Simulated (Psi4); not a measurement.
**NClO (nitrosyl chloride): M06-L/cc-pVQZ (density fitting, sweep point 6)**

Aim: the vertical ionisation energy of NClO (nitrosyl chloride) at M06-L/cc-pVQZ (density fitting, sweep point 6), from 2 runs. 

The results are computed with Psi4 1.11.

## 1. The molecule

The species is NClO (3 atoms), meant as a singlet with charge 0. SMILES: `O=NCl`. The shape is that of a PBE0-D4/def2-TZVP optimisation.

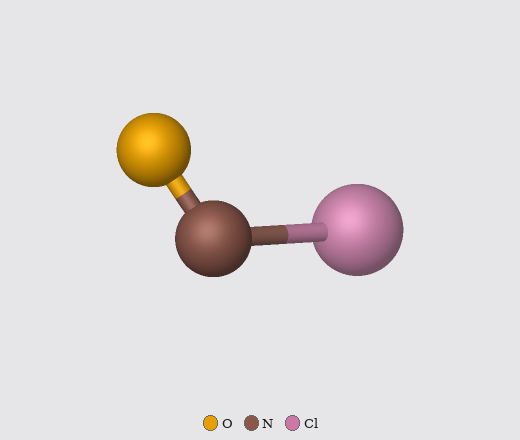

The structure, seen from a chosen angle (oxygen amber, nitrogen brown, chlorine pink).

## 2. The energy at M06-L/cc-pVQZ (density fitting, sweep point 6)

job.dat

```
memory 1600 MB

molecule {
  0 1
  O      1.88987730    -0.63935104     0.97109246
  N      0.09836024    -1.13298530    -0.06772778
  Cl    -1.98823755     1.77237413    -0.90336468
  units bohr
  symmetry c1
}

set {
  basis cc-pVQZ
  puream true
  scf_type df
  dft_radial_points 99
  dft_spherical_points 590
}

energy("m06-l")
```

Command:

```sh
$ psi4 job.dat job.out -n 1
```

job.out, shortened:

```text
[...]
  Running in c1 symmetry.
[...]
  Nuclear repulsion =   86.249462504847045
[...]
  Multiplicity = 1
[...]
  Nalpha       = 16
  Nbeta        = 16
[...]
    Number of basis functions: 169
[...]
   @DF-RKS iter   1:  -590.11779751297252   -2.79222e-01   2.14929e-03 ADIIS/DIIS
[...]
   @DF-RKS iter   9:  -590.16046019915939   -4.08337e-08   3.01986e-07 DIIS
[...]
    Orbital Energies [Eh]
    ---------------------
    Doubly Occupied:
       1A   -101.180423     2A    -19.131515     3A    -14.389110
       4A     -9.399817     5A     -7.106981     6A     -7.100481
       7A     -7.098252     8A     -1.269375     9A     -0.796599
      10A     -0.670851    11A     -0.530904    12A     -0.530007
      13A     -0.497419    14A     -0.295108    15A     -0.284220
      16A     -0.273632
[...]
  @DF-RKS Final Energy:  -590.16046019915939
   => Energetics <=
    Nuclear Repulsion Energy =             86.2494625048470454
    One-Electron Energy =                -984.0013813144360029
    Two-Electron Energy =                 351.2207136612159388
    DFT Exchange-Correlation Energy =     -43.6292550507865116
    Empirical Dispersion Energy =           0.0000000000000000
    VV10 Nonlocal Energy =                  0.0000000000000000
    Total Energy =                       -590.1604601991593881
[...]
 Multipole Moments:
 ------------------------------------------------------------------------------------
     Multipole            Electronic (a.u.)      Nuclear  (a.u.)        Total (a.u.)
 ------------------------------------------------------------------------------------
 L = 1.  Multiply by 2.5417464519 to convert [e a0] to [Debye]
 Dipole X            :         -0.1560380            0.7519124            0.5958744
 Dipole Y            :          0.1145199           -0.5940577           -0.4795378
 Dipole Z            :          0.0000000           -0.0000000            0.0000000
 Magnitude           :                                                    0.7648678
[...]
```

It took 35 s on 1 thread of Intel Xeon at 2.70GHz, shared host; peak memory 1.2 GiB.

## 3. The doublet cation at the same level

clno.dat

```
memory 1.6 GB

molecule molecule1 {
  1 2
  O      1.88987730    -0.63935104     0.97109246
  N      0.09836024    -1.13298530    -0.06772778
  Cl    -1.98823755     1.77237413    -0.90336468
  units au
  symmetry c1
}

set {
  basis                cc-pVQZ
  reference            uks
  puream               true
  scf_type             df
  dft_radial_points    99
  dft_spherical_points 590
  maxiter              100
}

E, wfn = energy('m06-l', return_wfn=True)
```

Command:

```sh
$ psi4 -i clno.dat -o clno.out -n 1
```

clno.out, shortened:

```text
[...]
  Running in c1 symmetry.
[...]
  Nuclear repulsion =   86.249462504847045
[...]
  Multiplicity = 2
[...]
  Nalpha       = 16
  Nbeta        = 15
[...]
    Number of basis functions: 169
[...]
   @DF-UKS iter   1:  -589.72516190659474    1.13413e-01   1.50944e-03 ADIIS/DIIS
[...]
   @DF-UKS iter  13:  -589.74943402474514   -4.98223e-08   2.82697e-07 DIIS
[...]
   @S^2 Observed:                7.579243553E-01
[...]
    Orbital Energies [Eh]
    ---------------------
    Alpha Occupied:
       1A   -101.540528     2A    -19.464077     3A    -14.717821
       4A     -9.752359     5A     -7.470871     6A     -7.450148
       7A     -7.449636     8A     -1.580622     9A     -1.130984
      10A     -0.979707    11A     -0.846356    12A     -0.827795
      13A     -0.808431    14A     -0.613979    15A     -0.603924
      16A     -0.598352
    Alpha Virtual:
      17A     -0.467424    18A     -0.412855    19A     -0.070819
      20A      0.002297    21A      0.016373    22A      0.022675
      23A      0.034404    24A      0.037363    25A      0.037943
[...]
  @DF-UKS Final Energy:  -589.74943402474514
   => Energetics <=
    Nuclear Repulsion Energy =             86.2494625048470454
    One-Electron Energy =                -973.6465559990401744
    Two-Electron Energy =                 340.8972296302387690
    DFT Exchange-Correlation Energy =     -43.2495701607908600
    Empirical Dispersion Energy =           0.0000000000000000
    VV10 Nonlocal Energy =                  0.0000000000000000
    Total Energy =                       -589.7494340247451419
[...]
 Multipole Moments:
 ------------------------------------------------------------------------------------
     Multipole            Electronic (a.u.)      Nuclear  (a.u.)        Total (a.u.)
 ------------------------------------------------------------------------------------
 L = 1.  Multiply by 2.5417464519 to convert [e a0] to [Debye]
 Dipole X            :         -0.3650126            0.7519124            0.3868998
 Dipole Y            :          0.2605064           -0.5940577           -0.3335513
 Dipole Z            :          0.0000000           -0.0000000            0.0000000
 Magnitude           :                                                    0.5108307
[...]
```

It took 68 s on 1 thread of Intel Xeon at 2.70GHz, shared host; peak memory 1.2 GiB.

## 4. Results

Level: M06-L/cc-pVQZ (density fitting, sweep point 6).

| quantity | value |
| --- | --- |
| singlet NClO: total energy | -590.16046 Eh |
| singlet NClO: dipole moment | 1.94 D |
| singlet NClO: HOMO energy | -7.45 eV |
| singlet NClO: LUMO energy | -4.52 eV |
| singlet NClO: HOMO–LUMO gap | 2.93 eV |
| doublet cation: total energy | -589.74943 Eh |
| doublet cation: HOMO energy (highest over α and β) | -15.69 eV |
| doublet cation: LUMO energy (lowest over α and β) | -14.90 eV |
| doublet cation: ⟨S²⟩ | 0.758 |
| vertical ionisation energy (to the doublet cation) | 11.185 eV |

Removing an electron at fixed nuclei costs 11.18 eV (1079 kJ/mol). −ε(HOMO) before ionisation, 7.45 eV, is 3.74 eV below this ionisation energy.
